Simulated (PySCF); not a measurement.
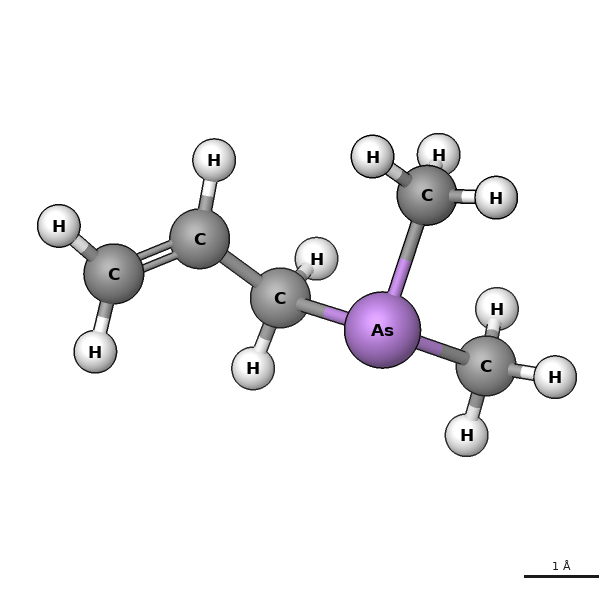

The picture shows a molecular structure as a ball-and-stick model. Double and triple bonds are drawn as two and three sticks.

Computed geometry: PBE0-D3(BJ)/def2-SVP optimisation. No frequency run is at hand to confirm it as a minimum.

Describe the molecule.

Formula C5H11As. SMILES: `C=CC[As](C)C`. It has no ring. Among its groups: alkene. The point group is C1. Coordination: 2 C trigonal planar; 3 C tetrahedral; 1 As trigonal pyramidal.

The parts below concern this one geometry. Atoms keep their numbers from picture to picture.

### Shape

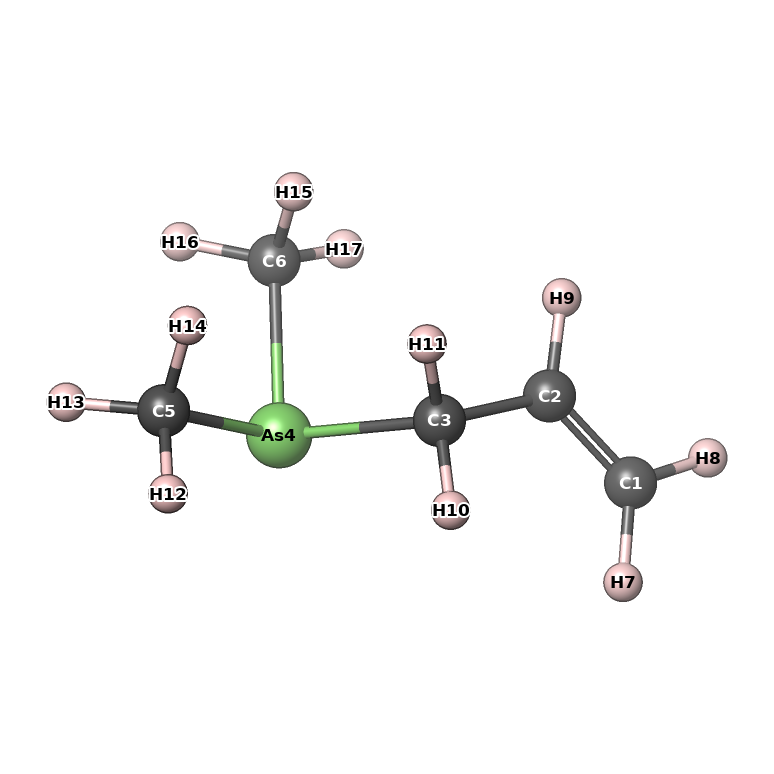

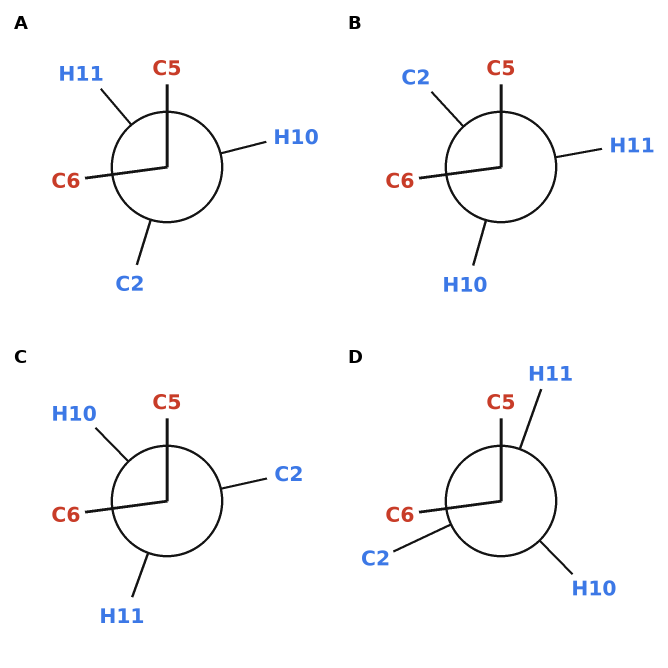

Depth is shown by fading: the farther an atom, the more it takes the colour of the background. Bonds that would overlap in a projection are set slightly apart. No frequency run is at hand to confirm it as a minimum.

Which Newman projection shows the view along As4–C3, with As4 in front?

A. The torsion angle C5–As4–C3–C2 is −163°, antiperiplanar (anti).

### NMR shielding

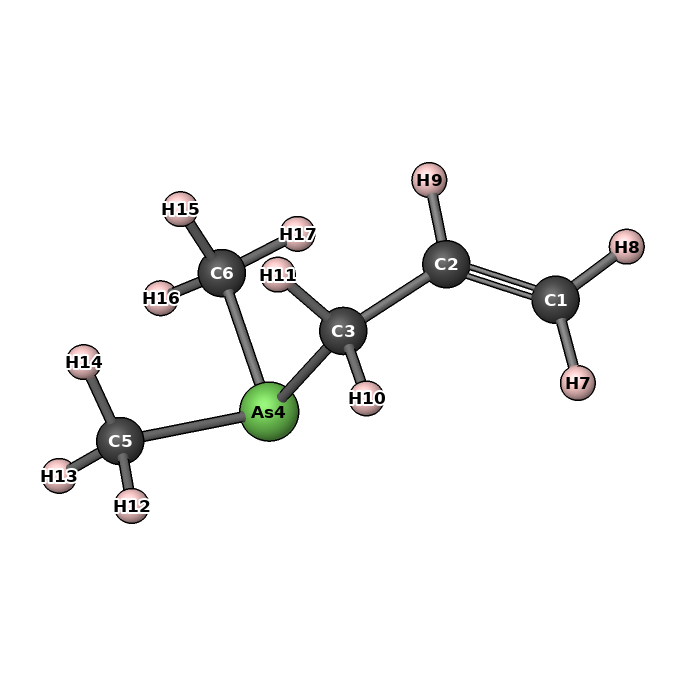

The questions are on isotropic NMR shieldings of the C atoms. No frequency run is at hand to confirm it as a minimum. Method: GIAO PBE0/pcSseg-1 NMR shielding, non-relativistic, IEF-PCM benzene (PySCF 2.14.0).

Which C atom is the most shielded (lowest chemical shift)?

C6 (172.0 ppm).

Which C atom is the least shielded (highest chemical shift)?

C2 (40.0 ppm).

How wide is the range of C shifts?

132.0 ppm.

List the isotropic NMR shieldings of the C atoms.

| atom | σ (ppm) |
| --- | --- |
| C1 | 62.0 |
| C2 | 40.0 |
| C3 | 144.8 |
| C5 | 169.0 |
| C6 | 172.0 |

### Polarisability

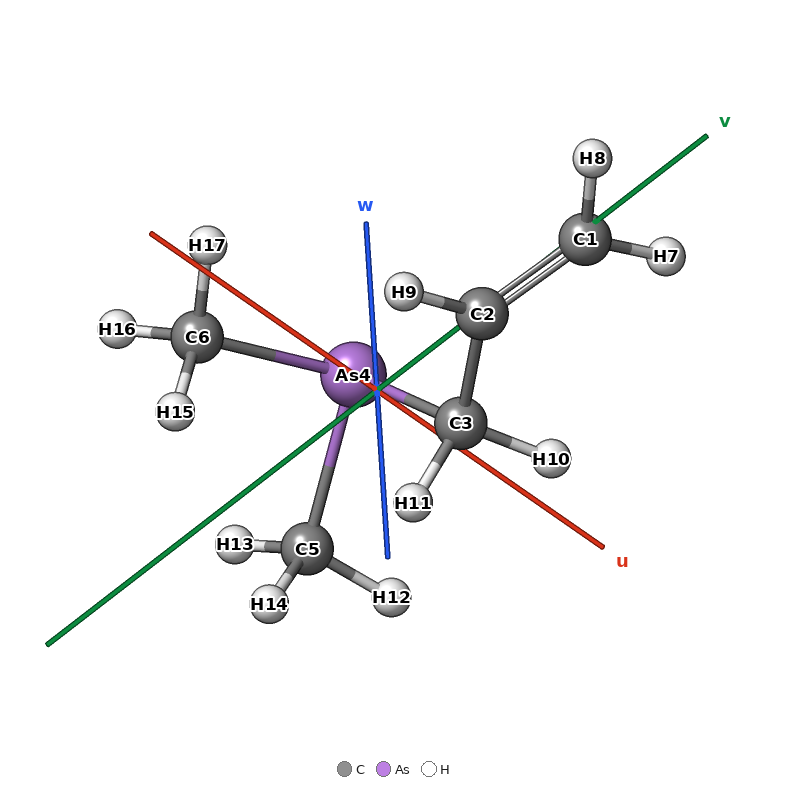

The lines u, v and w are the principal axes of the static dipole polarisability. No frequency run is at hand to confirm it as a minimum. Method: CAM-B3LYP/def2-SVPD in chloroform (IEF-PCM) (PySCF 2.14.0).

Along which axis is the molecule most polarisable, and along which least?

Most along v (close to the long direction C1···C5), least along w.

Give the three principal values.

u 116.5, v 150.8, w 104.9 bohr³; mean 124.0, anisotropy 41.4 bohr³.

### Charges

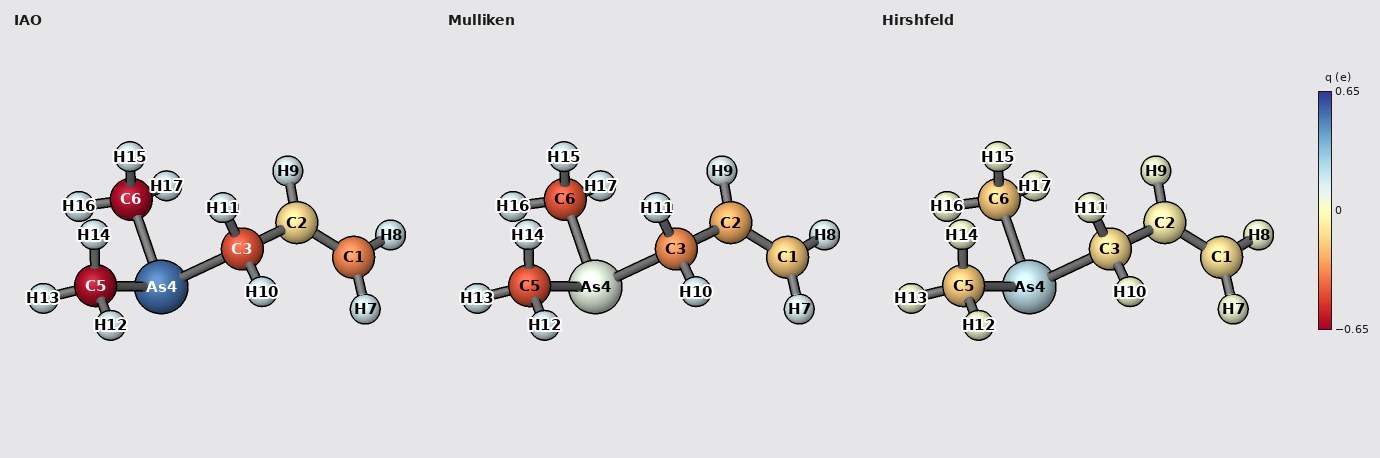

Atomic charges of one calculation by 3 schemes, on one colour scale. No frequency run is at hand to confirm it as a minimum. Computed with PBE0/pcSseg-1 in benzene (IEF-PCM) (PySCF 2.14.0).

Which scheme gives the most polar picture (largest mean size of the charges)?

The IAO charges are the largest in size here, and the Hirshfeld charges the smallest.

On which atom do the schemes disagree most?

On As4 (from 0.09 to 0.52 e); C5 (from −0.61 to −0.18 e); C6 (from −0.61 to −0.18 e).

List the charges (e), one line for each set of equivalent atoms.

| atom | IAO | Mulliken | Hirshfeld |
| --- | --- | --- | --- |
| C1 | −0.33 | −0.17 | −0.12 |
| C2 | −0.13 | −0.24 | −0.05 |
| C3 | −0.44 | −0.32 | −0.12 |
| As4 | 0.52 | 0.09 | 0.20 |
| C5 | −0.61 | −0.43 | −0.18 |
| C6 | −0.61 | −0.43 | −0.18 |
| H7 | 0.14 | 0.12 | 0.04 |
| H8 | 0.15 | 0.12 | 0.04 |
| H9 | 0.14 | 0.12 | 0.04 |
| H10 | 0.15 | 0.15 | 0.04 |
| H11 | 0.14 | 0.15 | 0.04 |
| H12 | 0.15 | 0.14 | 0.04 |
| H13 | 0.15 | 0.14 | 0.04 |
| H14 | 0.14 | 0.13 | 0.04 |
| H15 | 0.14 | 0.13 | 0.04 |
| H16 | 0.15 | 0.15 | 0.04 |
| H17 | 0.15 | 0.15 | 0.04 |

Mulliken values depend strongly on the basis set and can even reverse the polarity of a bond.

Wall times with 17 atoms in the input: PBE0/pcSseg-1 NMR shielding, 25 s; TDDFT CAM-B3LYP/def2-SVPD, 48 s; PBE0-D3(BJ)/def2-SVP geometry optimisation, 71 s. They ran on one thread of Intel Xeon Platinum 8488C. The times give a sense of scale, and aren't a controlled comparison. The hosts were shared with other jobs, which can slow a run.
